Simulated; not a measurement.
System: SnS (rocksalt (001) film, 3 layers).

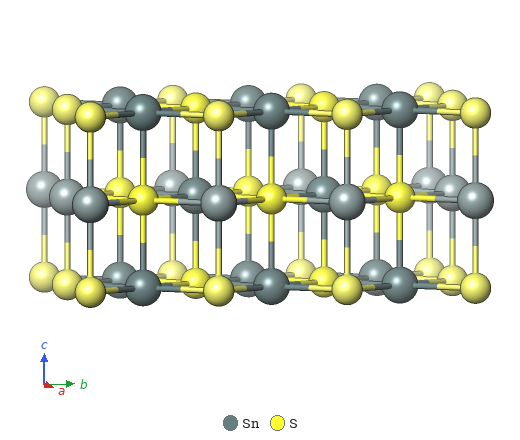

The structure (tin teal, sulfur yellow). 1×2×1 cells are drawn. Some periodic images of atoms are drawn too.

The cell holds 6 atoms: 3 Sn and 3 S. Cell: a = 4.101 Å, b = 4.101 Å, c = 34.200 Å, α = 90.0°, β = 90.0°, γ = 90.0°. It derives from SnS. Vacuum lies along c.

```xyz
6
Lattice="4.1012 0.0000 0.0000 0.0000 4.1012 0.0000 0.0000 0.0000 34.2000" Properties=species:S:1:pos:R:3
Sn    0.0000    0.0000   14.3397
S     2.0506    2.0506   14.3413
Sn    2.0506    2.0506   17.1000
S     0.0000    0.0000   17.1000
Sn    0.0000    0.0000   19.8603
S     2.0506    2.0506   19.8587
```

The structure was relaxed with PBEsol (ions only). The runs that relaxed it are not among those shown.

Gaps computed with an electronic-structure code without a self-energy: PBEsol 0.27 eV, PBEsol+SOC 0.17 eV and HSE06 0.67 eV.

**Question.** Estimate the G0W0@PBEsol gap with 4×4×1 mesh, 461 empty bands, screening to 50 eV, PAW set soft_1 files.

About 0.25 eV: on its mesh the run moves the gap from 0.28 eV by −0.03 eV. Among the scalar-relativistic levels given, PBEsol is nearest (+0.02 eV). Spin-orbit coupling is not in that value; its −0.10 eV at the PBEsol level would bring it to about 0.15 eV. Bands and cutoff are finite, so the gap is not at the basis limit. The miss can reach some tenths of an eV and take either sign; the mesh is an error of its own. In a film the band edges may be surface states, so its gap need not approach the bulk's. At these cutoffs the gaps of films stand short of the band limit, often by tenths of an eV, while the trend with thickness is less touched. The mesh in the plane is coarse for a sheet; gap and any exciton binding can still move on denser ones. The many-body steps are scalar-relativistic: spin-orbit coupling is not in them.

Wall times in the study that this comes from, which may hold more runs than are used here (SnS, 6 atoms, cutoff 420 eV), all on 8 threads of Arm Neoverse V1, shared host:

| run | level | k-mesh | empty bands | screening cutoff | frequencies | wall time |
| --- | --- | --- | --- | --- | --- | --- |
| SCF and bands | PBEsol | 6×6×1 | – | – | – | 6 s |
| G0W0 | PBEsol | 4×4×1 | 461 | 50 eV | contour deformation | 79 s |
| SCF and bands | HSE06 | 4×4×1 | – | – | – | 74 s |
| SCF and bands | PBEsol, spin-orbit | 6×6×1 | – | – | – | 26 s |

[Paths, hosts, dates, memory and timing lines, banners, echoed tables and standing remarks are left out of the program output.]

[Logs are printed without paths, hosts, clocks, repeated set-up lines and the standing remarks that a program may print on its own settings, such as how far it seeks lower states.]

[Runs of the session that timed out or met a known fault of the program may be left out.]

[Cells called generated may have been cut or substituted from an entry of the Crystallography Open Database or the Materials Project.]

[Hosts, paths, dates, database ids (printed as entryN), source tags and the programs' standing remarks are cut or masked in the printed files.]
